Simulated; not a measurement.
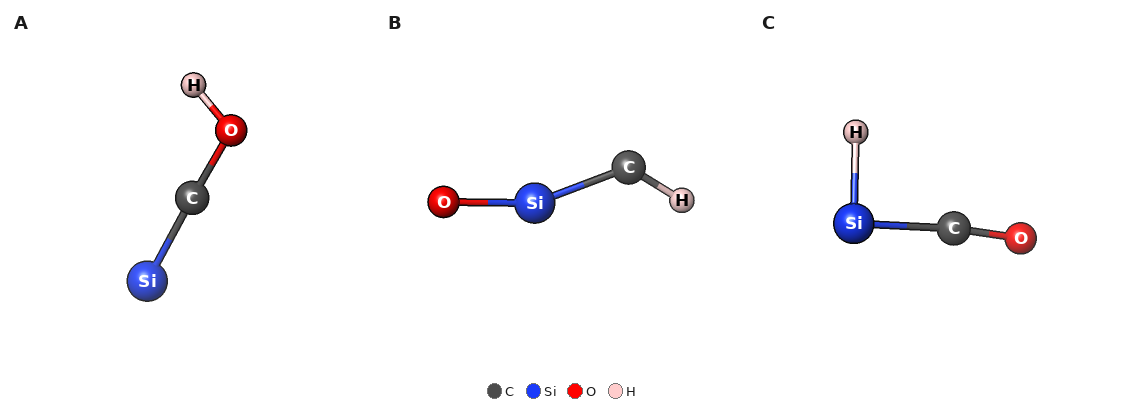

3 stationary structures of one formula. State: charge −1, singlet. Geometries: PBE0-D4/def2-TZVPD. Electronic energies: RHF-CCSD(T) (frozen core)/def2-TZVPPD, without zero-point energy. No frequency run is at hand to confirm each as a minimum.

Which is lowest in energy, and by how much?

C is lowest; B lies 43.2 kJ/mol above it, A lies 135.6 kJ/mol above it.

Timing: 3 timed runs behind this (CCSD(T)/def2-TZVPPD; inputs of 4 atoms) took 7 to 13 s of wall time each, on 2 threads of Arm Neoverse V1. The hosts were shared with other jobs. The program was a development build.
